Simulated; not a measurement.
**Run report: WH3BrO2F4, molecular dynamics (part 1 of 5)**

- system: WH3BrO2F4
- method: RKS PBE/def2-SVP

It belongs to a series of runs on one base structure; here: dynamics from the highest image of the converged band.

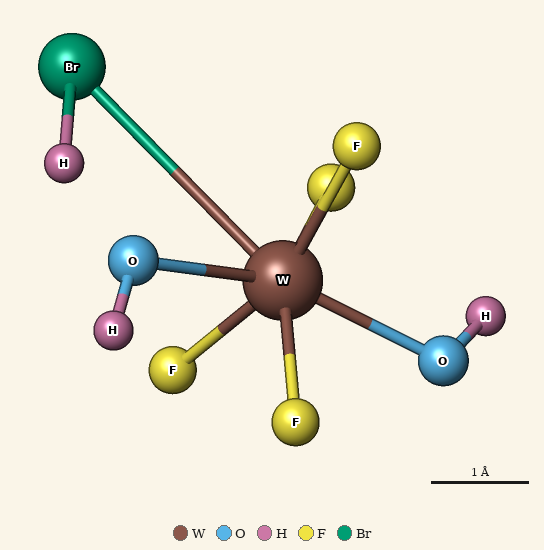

Fig. 1: The structure as given in the input (ball-and-stick view, seen at a tilt). Sticks mark near contacts. Bond lengths as drawn: Br–H 1.57 Å, Br–W 3.16 Å, F–W 1.87 to 1.89 Å, H–O 0.98 Å and O–W 1.91 to 2.03 Å.

Input file:
```yaml
crystal:
  periodic: [false, false, false]
  atoms:
    - { symbol: W, position_ang: [0.127645, 0.188843, -0.027699] }
    - { symbol: O, position_ang: [0.325942, -0.117608, 1.964574] }
    - { symbol: H, position_ang: [-0.141641, -0.869202, 2.382172] }
    - { symbol: F, position_ang: [1.948241, -0.231962, -0.096753] }
    - { symbol: F, position_ang: [0.546874, 1.665944, -1.129485] }
    - { symbol: F, position_ang: [-1.46083, 1.108314, 0.326685] }
    - { symbol: F, position_ang: [-0.68405, -1.490163, 0.300734] }
    - { symbol: O, position_ang: [-0.258107, -0.542602, -1.747697] }
    - { symbol: H, position_ang: [0.001859, 0.092494, -2.452366] }
    - { symbol: Br, position_ang: [1.229577, 2.505763, 1.821358] }
    - { symbol: H, position_ang: [0.776488, 1.111479, 2.390178] }
basis:
  gaussian: { orbitals: def2-SVP }
hamiltonian:
  xc: pbe
md:
  timestep: 0.5
  n_steps: 200
  ensemble: nve
  temperature: 100.0
  initial_velocities: maxwell_boltzmann
  seed: 7933
```

Run on 4 threads of Arm Neoverse V1, 24 GiB of memory available, shared host.

Run as:
```bash
dft run input.yaml --threads 4 --pin off --max-ram 5120MiB --backend cpu --events-out ev --progress --plain --runs-dir out
```

The program's output:
```
Engine: dft, aarch64-unknown-linux-gnu
Functional definition: PBE
  parameter kappa = 0.804
  parameter beta = 0.06672455060314922
  exchange = pbe_x(kappa = kappa, mu = beta*pi^2/3)
  correlation = pbe_c(beta = beta)
1704 factors; their error is unknown
mean field evaluation 1: about -86825.6462 eV, gradient 1.1e2 eV
mean field evaluation 2: about -86519.7924 eV, gradient 3.3e2 eV
mean field evaluation 4: about -86843.3037 eV, gradient 3.8e1 eV
mean field evaluation 8: about -86845.8159 eV, gradient 1.6e0 eV
mean field evaluation 16: about -86845.6995 eV, gradient 1.6e-1 eV
mean field -86845.69955640 eV, -3191.5205925684 hartree, gradient 1.9e-5 eV, S^2 0.000000; 0 other end points of the search recorded, 0 dependent functions left out
the calculation of the forces begins
reference -86845.69962812 eV, -3191.5205952039 hartree; 52, 52 occupied and 111, 111 virtual orbitals, 1704 factors
md step     0: t =     0.00 fs  T =   100.0 K  F+E_penalty+E_count = -86845.69955640 eV  E_kin = 0.116334 eV  conserved = -86845.58322240 eV  (37 SCF iters)
these checks for a lower state are left out or cut short: starts, cluster_reference, orbital_swaps, neighbouring_geometries, increment
1704 factors; their error is unknown
mean field evaluation 32: about -86845.6991 eV, gradient 4.1e-4 eV
mean field -86845.69908459 eV, -3191.5205752297 hartree, gradient 1.9e-5 eV, S^2 0.000000; 0 other end points of the search recorded, 0 dependent functions left out
the calculation of the forces begins
reference -86845.69915632 eV, -3191.5205778655 hartree; 52, 52 occupied and 111, 111 virtual orbitals, 1704 factors
md step     1: t =     0.50 fs  T =    99.6 K  F+E_penalty+E_count = -86845.69908459 eV  E_kin = 0.115868 eV  conserved = -86845.58321696 eV  (34 SCF iters)
[... from here on the SCF iterations and repeated set-up lines of each step are left out, up to the last step ...]
md step     2: t =     1.00 fs  T =    98.5 K  F+E_penalty+E_count = -86845.69778164 eV  E_kin = 0.114578 eV  conserved = -86845.58320373 eV  (34 SCF iters)
md step     3: t =     1.50 fs  T =    96.8 K  F+E_penalty+E_count = -86845.69585040 eV  E_kin = 0.112662 eV  conserved = -86845.58318880 eV  (34 SCF iters)
md step     4: t =     2.00 fs  T =    94.8 K  F+E_penalty+E_count = -86845.69352045 eV  E_kin = 0.110341 eV  conserved = -86845.58317896 eV  (34 SCF iters)
md step     5: t =     2.50 fs  T =    92.6 K  F+E_penalty+E_count = -86845.69094462 eV  E_kin = 0.107766 eV  conserved = -86845.58317830 eV  (34 SCF iters)
md step     6: t =     3.00 fs  T =    90.2 K  F+E_penalty+E_count = -86845.68813701 eV  E_kin = 0.104951 eV  conserved = -86845.58318582 eV  (34 SCF iters)
md step     7: t =     3.50 fs  T =    87.5 K  F+E_penalty+E_count = -86845.68498601 eV  E_kin = 0.101790 eV  conserved = -86845.58319639 eV  (33 SCF iters)
md step     8: t =     4.00 fs  T =    84.4 K  F+E_penalty+E_count = -86845.68133378 eV  E_kin = 0.098131 eV  conserved = -86845.58320325 eV  (33 SCF iters)
md step     9: t =     4.50 fs  T =    80.7 K  F+E_penalty+E_count = -86845.67707984 eV  E_kin = 0.093878 eV  conserved = -86845.58320152 eV  (34 SCF iters)
md step    10: t =     5.00 fs  T =    76.6 K  F+E_penalty+E_count = -86845.67225623 eV  E_kin = 0.089066 eV  conserved = -86845.58319042 eV  (34 SCF iters)
md step    11: t =     5.50 fs  T =    72.1 K  F+E_penalty+E_count = -86845.66703899 eV  E_kin = 0.083866 eV  conserved = -86845.58317328 eV  (34 SCF iters)
md step    12: t =     6.00 fs  T =    67.5 K  F+E_penalty+E_count = -86845.66169608 eV  E_kin = 0.078540 eV  conserved = -86845.58315639 eV  (34 SCF iters)
md step    13: t =     6.50 fs  T =    63.1 K  F+E_penalty+E_count = -86845.65649547 eV  E_kin = 0.073350 eV  conserved = -86845.58314500 eV  (34 SCF iters)
md step    14: t =     7.00 fs  T =    58.9 K  F+E_penalty+E_count = -86845.65161840 eV  E_kin = 0.068476 eV  conserved = -86845.58314226 eV  (34 SCF iters)
md step    15: t =     7.50 fs  T =    55.0 K  F+E_penalty+E_count = -86845.64710917 eV  E_kin = 0.063961 eV  conserved = -86845.58314777 eV  (32 SCF iters)
md step    16: t =     8.00 fs  T =    51.3 K  F+E_penalty+E_count = -86845.64288263 eV  E_kin = 0.059725 eV  conserved = -86845.58315760 eV  (34 SCF iters)
md step    17: t =     8.50 fs  T =    47.8 K  F+E_penalty+E_count = -86845.63878625 eV  E_kin = 0.055620 eV  conserved = -86845.58316578 eV  (34 SCF iters)
md step    18: t =     9.00 fs  T =    44.3 K  F+E_penalty+E_count = -86845.63469247 eV  E_kin = 0.051525 eV  conserved = -86845.58316714 eV  (34 SCF iters)
md step    19: t =     9.50 fs  T =    40.8 K  F+E_penalty+E_count = -86845.63058073 eV  E_kin = 0.047422 eV  conserved = -86845.58315907 eV  (34 SCF iters)
md step    20: t =    10.00 fs  T =    37.3 K  F+E_penalty+E_count = -86845.62657332 eV  E_kin = 0.043429 eV  conserved = -86845.58314437 eV  (34 SCF iters)
md step    21: t =    10.50 fs  T =    34.2 K  F+E_penalty+E_count = -86845.62289867 eV  E_kin = 0.039770 eV  conserved = -86845.58312850 eV  (38 SCF iters)
md step    22: t =    11.00 fs  T =    31.5 K  F+E_penalty+E_count = -86845.61980099 eV  E_kin = 0.036682 eV  conserved = -86845.58311870 eV  (34 SCF iters)
md step    23: t =    11.50 fs  T =    29.5 K  F+E_penalty+E_count = -86845.61743302 eV  E_kin = 0.034314 eV  conserved = -86845.58311902 eV  (34 SCF iters)
md step    24: t =    12.00 fs  T =    28.1 K  F+E_penalty+E_count = -86845.61579175 eV  E_kin = 0.032663 eV  conserved = -86845.58312872 eV  (34 SCF iters)
md step    25: t =    12.50 fs  T =    27.2 K  F+E_penalty+E_count = -86845.61472929 eV  E_kin = 0.031587 eV  conserved = -86845.58314252 eV  (34 SCF iters)
md step    26: t =    13.00 fs  T =    26.5 K  F+E_penalty+E_count = -86845.61403384 eV  E_kin = 0.030880 eV  conserved = -86845.58315343 eV  (34 SCF iters)
md step    27: t =    13.50 fs  T =    26.1 K  F+E_penalty+E_count = -86845.61353720 eV  E_kin = 0.030381 eV  conserved = -86845.58315628 eV  (34 SCF iters)
md step    28: t =    14.00 fs  T =    25.8 K  F+E_penalty+E_count = -86845.61319504 eV  E_kin = 0.030045 eV  conserved = -86845.58315013 eV  (34 SCF iters)
md step    29: t =    14.50 fs  T =    25.8 K  F+E_penalty+E_count = -86845.61310290 eV  E_kin = 0.029965 eV  conserved = -86845.58313821 eV  (34 SCF iters)
md step    30: t =    15.00 fs  T =    26.1 K  F+E_penalty+E_count = -86845.61344645 eV  E_kin = 0.030320 eV  conserved = -86845.58312671 eV  (34 SCF iters)
md step    31: t =    15.50 fs  T =    26.9 K  F+E_penalty+E_count = -86845.61441002 eV  E_kin = 0.031289 eV  conserved = -86845.58312055 eV  (34 SCF iters)
md step    32: t =    16.00 fs  T =    28.3 K  F+E_penalty+E_count = -86845.61608974 eV  E_kin = 0.032966 eV  conserved = -86845.58312340 eV  (33 SCF iters)
md step    33: t =    16.50 fs  T =    30.3 K  F+E_penalty+E_count = -86845.61844055 eV  E_kin = 0.035306 eV  conserved = -86845.58313486 eV  (34 SCF iters)
md step    34: t =    17.00 fs  T =    32.8 K  F+E_penalty+E_count = -86845.62128291 eV  E_kin = 0.038132 eV  conserved = -86845.58315101 eV  (34 SCF iters)
md step    35: t =    17.50 fs  T =    35.4 K  F+E_penalty+E_count = -86845.62436472 eV  E_kin = 0.041199 eV  conserved = -86845.58316600 eV  (33 SCF iters)
md step    36: t =    18.00 fs  T =    38.1 K  F+E_penalty+E_count = -86845.62745349 eV  E_kin = 0.044279 eV  conserved = -86845.58317419 eV  (33 SCF iters)
md step    37: t =    18.50 fs  T =    40.6 K  F+E_penalty+E_count = -86845.63042111 eV  E_kin = 0.047248 eV  conserved = -86845.58317347 eV  (33 SCF iters)
md step    38: t =    19.00 fs  T =    43.1 K  F+E_penalty+E_count = -86845.63327876 eV  E_kin = 0.050113 eV  conserved = -86845.58316565 eV  (34 SCF iters)
md step    39: t =    19.50 fs  T =    45.5 K  F+E_penalty+E_count = -86845.63614517 eV  E_kin = 0.052989 eV  conserved = -86845.58315663 eV  (34 SCF iters)
md step    40: t =    20.00 fs  T =    48.1 K  F+E_penalty+E_count = -86845.63915726 eV  E_kin = 0.056004 eV  conserved = -86845.58315324 eV  (33 SCF iters)
md step    41: t =    20.50 fs  T =    50.9 K  F+E_penalty+E_count = -86845.64236809 eV  E_kin = 0.059209 eV  conserved = -86845.58315889 eV  (34 SCF iters)
md step    42: t =    21.00 fs  T =    53.7 K  F+E_penalty+E_count = -86845.64568860 eV  E_kin = 0.062516 eV  conserved = -86845.58317277 eV  (34 SCF iters)
md step    43: t =    21.50 fs  T =    56.5 K  F+E_penalty+E_count = -86845.64890212 eV  E_kin = 0.065713 eV  conserved = -86845.58318952 eV  (34 SCF iters)
md step    44: t =    22.00 fs  T =    58.9 K  F+E_penalty+E_count = -86845.65174720 eV  E_kin = 0.068545 eV  conserved = -86845.58320222 eV  (38 SCF iters)
md step    45: t =    22.50 fs  T =    60.9 K  F+E_penalty+E_count = -86845.65402444 eV  E_kin = 0.070818 eV  conserved = -86845.58320596 eV  (34 SCF iters)
md step    46: t =    23.00 fs  T =    62.3 K  F+E_penalty+E_count = -86845.65567387 eV  E_kin = 0.072474 eV  conserved = -86845.58319984 eV  (34 SCF iters)
md step    47: t =    23.50 fs  T =    63.3 K  F+E_penalty+E_count = -86845.65678919 eV  E_kin = 0.073602 eV  conserved = -86845.58318717 eV  (34 SCF iters)
md step    48: t =    24.00 fs  T =    63.9 K  F+E_penalty+E_count = -86845.65756700 eV  E_kin = 0.074393 eV  conserved = -86845.58317379 eV  (34 SCF iters)
md step    49: t =    24.50 fs  T =    64.5 K  F+E_penalty+E_count = -86845.65821712 eV  E_kin = 0.075052 eV  conserved = -86845.58316499 eV  (34 SCF iters)
md step    50: t =    25.00 fs  T =    65.1 K  F+E_penalty+E_count = -86845.65887583 eV  E_kin = 0.075711 eV  conserved = -86845.58316458 eV  (34 SCF iters)
md step    51: t =    25.50 fs  T =    65.7 K  F+E_penalty+E_count = -86845.65955246 eV  E_kin = 0.076381 eV  conserved = -86845.58317170 eV  (34 SCF iters)
md step    52: t =    26.00 fs  T =    66.1 K  F+E_penalty+E_count = -86845.66013551 eV  E_kin = 0.076953 eV  conserved = -86845.58318291 eV  (34 SCF iters)
md step    53: t =    26.50 fs  T =    66.4 K  F+E_penalty+E_count = -86845.66044949 eV  E_kin = 0.077257 eV  conserved = -86845.58319271 eV  (34 SCF iters)
md step    54: t =    27.00 fs  T =    66.3 K  F+E_penalty+E_count = -86845.66034204 eV  E_kin = 0.077146 eV  conserved = -86845.58319582 eV  (34 SCF iters)
md step    55: t =    27.50 fs  T =    65.8 K  F+E_penalty+E_count = -86845.65976355 eV  E_kin = 0.076573 eV  conserved = -86845.58319019 eV  (34 SCF iters)
md step    56: t =    28.00 fs  T =    65.0 K  F+E_penalty+E_count = -86845.65879977 eV  E_kin = 0.075622 eV  conserved = -86845.58317805 eV  (34 SCF iters)
md step    57: t =    28.50 fs  T =    64.0 K  F+E_penalty+E_count = -86845.65763853 eV  E_kin = 0.074474 eV  conserved = -86845.58316475 eV  (34 SCF iters)
md step    58: t =    29.00 fs  T =    63.0 K  F+E_penalty+E_count = -86845.65648374 eV  E_kin = 0.073327 eV  conserved = -86845.58315685 eV  (34 SCF iters)
md step    59: t =    29.50 fs  T =    62.1 K  F+E_penalty+E_count = -86845.65545644 eV  E_kin = 0.072298 eV  conserved = -86845.58315818 eV  (34 SCF iters)
md step    60: t =    30.00 fs  T =    61.3 K  F+E_penalty+E_count = -86845.65453651 eV  E_kin = 0.071369 eV  conserved = -86845.58316784 eV  (34 SCF iters)
md step    61: t =    30.50 fs  T =    60.5 K  F+E_penalty+E_count = -86845.65357643 eV  E_kin = 0.070396 eV  conserved = -86845.58318071 eV  (34 SCF iters)
md step    62: t =    31.00 fs  T =    59.5 K  F+E_penalty+E_count = -86845.65238008 eV  E_kin = 0.069190 eV  conserved = -86845.58318993 eV  (34 SCF iters)
md step    63: t =    31.50 fs  T =    58.1 K  F+E_penalty+E_count = -86845.65080630 eV  E_kin = 0.067615 eV  conserved = -86845.58319091 eV  (34 SCF iters)
md step    64: t =    32.00 fs  T =    56.4 K  F+E_penalty+E_count = -86845.64884416 eV  E_kin = 0.065662 eV  conserved = -86845.58318245 eV  (34 SCF iters)
md step    65: t =    32.50 fs  T =    54.6 K  F+E_penalty+E_count = -86845.64662951 eV  E_kin = 0.063462 eV  conserved = -86845.58316760 eV  (34 SCF iters)
md step    66: t =    33.00 fs  T =    52.6 K  F+E_penalty+E_count = -86845.64439774 eV  E_kin = 0.061246 eV  conserved = -86845.58315180 eV  (34 SCF iters)
md step    67: t =    33.50 fs  T =    50.9 K  F+E_penalty+E_count = -86845.64239813 eV  E_kin = 0.059257 eV  conserved = -86845.58314063 eV  (39 SCF iters)
md step    68: t =    34.00 fs  T =    49.6 K  F+E_penalty+E_count = -86845.64080729 eV  E_kin = 0.057669 eV  conserved = -86845.58313813 eV  (34 SCF iters)
md step    69: t =    34.50 fs  T =    48.6 K  F+E_penalty+E_count = -86845.63967283 eV  E_kin = 0.056530 eV  conserved = -86845.58314308 eV  (34 SCF iters)
md step    70: t =    35.00 fs  T =    47.9 K  F+E_penalty+E_count = -86845.63891650 eV  E_kin = 0.055764 eV  conserved = -86845.58315283 eV  (34 SCF iters)
md step    71: t =    35.50 fs  T =    47.5 K  F+E_penalty+E_count = -86845.63838357 eV  E_kin = 0.055221 eV  conserved = -86845.58316207 eV  (34 SCF iters)
md step    72: t =    36.00 fs  T =    47.1 K  F+E_penalty+E_count = -86845.63792651 eV  E_kin = 0.054761 eV  conserved = -86845.58316578 eV  (34 SCF iters)
md step    73: t =    36.50 fs  T =    46.7 K  F+E_penalty+E_count = -86845.63748291 eV  E_kin = 0.054321 eV  conserved = -86845.58316166 eV  (34 SCF iters)
md step    74: t =    37.00 fs  T =    46.4 K  F+E_penalty+E_count = -86845.63711126 eV  E_kin = 0.053960 eV  conserved = -86845.58315145 eV  (34 SCF iters)
md step    75: t =    37.50 fs  T =    46.3 K  F+E_penalty+E_count = -86845.63696428 eV  E_kin = 0.053824 eV  conserved = -86845.58314034 eV  (34 SCF iters)
md step    76: t =    38.00 fs  T =    46.5 K  F+E_penalty+E_count = -86845.63720980 eV  E_kin = 0.054075 eV  conserved = -86845.58313431 eV  (34 SCF iters)
md step    77: t =    38.50 fs  T =    47.1 K  F+E_penalty+E_count = -86845.63793826 eV  E_kin = 0.054802 eV  conserved = -86845.58313656 eV  (34 SCF iters)
md step    78: t =    39.00 fs  T =    48.1 K  F+E_penalty+E_count = -86845.63910874 eV  E_kin = 0.055962 eV  conserved = -86845.58314723 eV  (35 SCF iters)
md step    79: t =    39.50 fs  T =    49.3 K  F+E_penalty+E_count = -86845.64055789 eV  E_kin = 0.057397 eV  conserved = -86845.58316106 eV  (35 SCF iters)
md step    80: t =    40.00 fs  T =    50.6 K  F+E_penalty+E_count = -86845.64207506 eV  E_kin = 0.058903 eV  conserved = -86845.58317165 eV  (35 SCF iters)
md step    81: t =    40.50 fs  T =    51.9 K  F+E_penalty+E_count = -86845.64349885 eV  E_kin = 0.060324 eV  conserved = -86845.58317450 eV  (35 SCF iters)
md step    82: t =    41.00 fs  T =    53.0 K  F+E_penalty+E_count = -86845.64478854 eV  E_kin = 0.061620 eV  conserved = -86845.58316862 eV  (35 SCF iters)
md step    83: t =    41.50 fs  T =    54.1 K  F+E_penalty+E_count = -86845.64603953 eV  E_kin = 0.062883 eV  conserved = -86845.58315683 eV  (36 SCF iters)
md step    84: t =    42.00 fs  T =    55.3 K  F+E_penalty+E_count = -86845.64743887 eV  E_kin = 0.064295 eV  conserved = -86845.58314435 eV  (35 SCF iters)
md step    85: t =    42.50 fs  T =    56.8 K  F+E_penalty+E_count = -86845.64918348 eV  E_kin = 0.066047 eV  conserved = -86845.58313649 eV  (35 SCF iters)
md step    86: t =    43.00 fs  T =    58.7 K  F+E_penalty+E_count = -86845.65139687 eV  E_kin = 0.068260 eV  conserved = -86845.58313661 eV  (35 SCF iters)
md step    87: t =    43.50 fs  T =    61.0 K  F+E_penalty+E_count = -86845.65407706 eV  E_kin = 0.070932 eV  conserved = -86845.58314493 eV  (34 SCF iters)
md step    88: t =    44.00 fs  T =    63.6 K  F+E_penalty+E_count = -86845.65709536 eV  E_kin = 0.073937 eV  conserved = -86845.58315788 eV  (34 SCF iters)
md step    89: t =    44.50 fs  T =    66.3 K  F+E_penalty+E_count = -86845.66024808 eV  E_kin = 0.077078 eV  conserved = -86845.58317042 eV  (34 SCF iters)
md step    90: t =    45.00 fs  T =    68.9 K  F+E_penalty+E_count = -86845.66333764 eV  E_kin = 0.080160 eV  conserved = -86845.58317756 eV  (38 SCF iters)
md step    91: t =    45.50 fs  T =    71.4 K  F+E_penalty+E_count = -86845.66625092 eV  E_kin = 0.083074 eV  conserved = -86845.58317690 eV  (34 SCF iters)
md step    92: t =    46.00 fs  T =    73.8 K  F+E_penalty+E_count = -86845.66899686 eV  E_kin = 0.085827 eV  conserved = -86845.58316980 eV  (33 SCF iters)
md step    93: t =    46.50 fs  T =    76.1 K  F+E_penalty+E_count = -86845.67168362 eV  E_kin = 0.088522 eV  conserved = -86845.58316121 eV  (34 SCF iters)
md step    94: t =    47.00 fs  T =    78.5 K  F+E_penalty+E_count = -86845.67444246 eV  E_kin = 0.091286 eV  conserved = -86845.58315678 eV  (35 SCF iters)
md step    95: t =    47.50 fs  T =    81.0 K  F+E_penalty+E_count = -86845.67733844 eV  E_kin = 0.094178 eV  conserved = -86845.58316052 eV  (34 SCF iters)
md step    96: t =    48.00 fs  T =    83.5 K  F+E_penalty+E_count = -86845.68031363 eV  E_kin = 0.097142 eV  conserved = -86845.58317175 eV  (35 SCF iters)
md step    97: t =    48.50 fs  T =    86.0 K  F+E_penalty+E_count = -86845.68319750 eV  E_kin = 0.100012 eV  conserved = -86845.58318569 eV  (34 SCF iters)
md step    98: t =    49.00 fs  T =    88.2 K  F+E_penalty+E_count = -86845.68577886 eV  E_kin = 0.102583 eV  conserved = -86845.58319602 eV  (34 SCF iters)
md step    99: t =    49.50 fs  T =    90.0 K  F+E_penalty+E_count = -86845.68790219 eV  E_kin = 0.104704 eV  conserved = -86845.58319815 eV  (34 SCF iters)
md step   100: t =    50.00 fs  T =    91.4 K  F+E_penalty+E_count = -86845.68953993 eV  E_kin = 0.106349 eV  conserved = -86845.58319091 eV  (34 SCF iters)
md step   101: t =    50.50 fs  T =    92.5 K  F+E_penalty+E_count = -86845.69080879 eV  E_kin = 0.107632 eV  conserved = -86845.58317720 eV  (34 SCF iters)
md step   102: t =    51.00 fs  T =    93.5 K  F+E_penalty+E_count = -86845.69192454 eV  E_kin = 0.108762 eV  conserved = -86845.58316258 eV  (34 SCF iters)
md step   103: t =    51.50 fs  T =    94.5 K  F+E_penalty+E_count = -86845.69311719 eV  E_kin = 0.109964 eV  conserved = -86845.58315271 eV  (34 SCF iters)
md step   104: t =    52.00 fs  T =    95.8 K  F+E_penalty+E_count = -86845.69454256 eV  E_kin = 0.111391 eV  conserved = -86845.58315120 eV  (35 SCF iters)
md step   105: t =    52.50 fs  T =    97.2 K  F+E_penalty+E_count = -86845.69622521 eV  E_kin = 0.113067 eV  conserved = -86845.58315833 eV  (34 SCF iters)
md step   106: t =    53.00 fs  T =    98.8 K  F+E_penalty+E_count = -86845.69805403 eV  E_kin = 0.114883 eV  conserved = -86845.58317102 eV  (34 SCF iters)
md step   107: t =    53.50 fs  T =   100.3 K  F+E_penalty+E_count = -86845.69983206 eV  E_kin = 0.116648 eV  conserved = -86845.58318366 eV  (34 SCF iters)
md step   108: t =    54.00 fs  T =   101.6 K  F+E_penalty+E_count = -86845.70136190 eV  E_kin = 0.118171 eV  conserved = -86845.58319090 eV  (35 SCF iters)
md step   109: t =    54.50 fs  T =   102.6 K  F+E_penalty+E_count = -86845.70252943 eV  E_kin = 0.119340 eV  conserved = -86845.58318991 eV  (34 SCF iters)
md step   110: t =    55.00 fs  T =   103.3 K  F+E_penalty+E_count = -86845.70334856 eV  E_kin = 0.120167 eV  conserved = -86845.58318172 eV  (34 SCF iters)
```

Run time: the PBE/def2-SVP dynamics run behind this (11 atoms in its input) took 11 min (wall time) on 4 threads of Arm Neoverse V1. The machine was shared with other jobs. The program was a development build.
